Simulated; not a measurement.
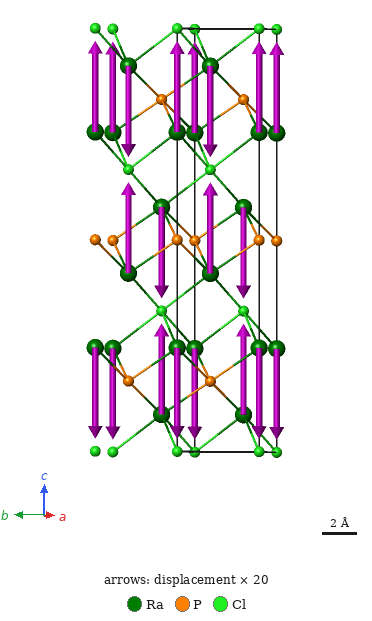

This is a relaxation of solid Ra2PCl (built on the Ba2PCl-type type) (coarse preliminary run). The starting structure is drawn; purple arrows show the displacements (the part carried along by the change of the cell is left out), magnified 20 times.

Style: ball-and-stick. Shown: the conventional cell (3 times the calculation's cell), repeated 1 × 2 × 1 with one cell outlined, from a free direction. Lengths and directions refer to the drawn axes.

All numbers below come from DFT PBE, scalar-relativistic, plane waves, PAW. Set-up: plane-wave cutoff 600 eV; k-point mesh 4 × 4 × 4; occupations gaussian; smearing width 0.05 eV; no spin polarisation; cell relaxed at fixed volume; force threshold 0.04 eV/Å; at most 40 steps.

Atoms of which element are displaced furthest, and by how much?

Radium: up to 0.27 Å, against 0.00 Å for chlorine.

Describe the change and its energy.

After 4 accepted moves (5 points after the start) the energy has fallen by 0.290 eV per cell of the calculation. The largest force component goes from 1.1 to 0.00076 eV/Å. The pressure goes from −4.15 to −3.01 GPa. At 1 point the geometry stayed and the basis and grid were re-selected for the new cell (energy shift of less than 0.05 meV per cell of the calculation at most each time). The largest moves relative to the cell, 0.27 Å, are those of Ra atoms. Cl and P stay in place. The drawn cell changes at constant volume: a = b 5.134 → 5.053 Å (−1.6 %), c 25.176 → 25.990 Å (+3.2 %). Near-neighbour distances that change, for instance: Cl–Ra 3.706 → 3.886 Å, P–Ra 3.560 → 3.409 Å. Bond angles that change, for instance: P–Ra–Cl 176.8° → 169.8°, Cl–Ra–Cl 87.7° → 81.1°, Ra–Cl–Ra 87.7° → 81.1°. The space group stays R-3m (No. 166). Cost: 35 s on 2 threads of Arm Neoverse V1, with other jobs on the host, peak memory 0.89 GiB.
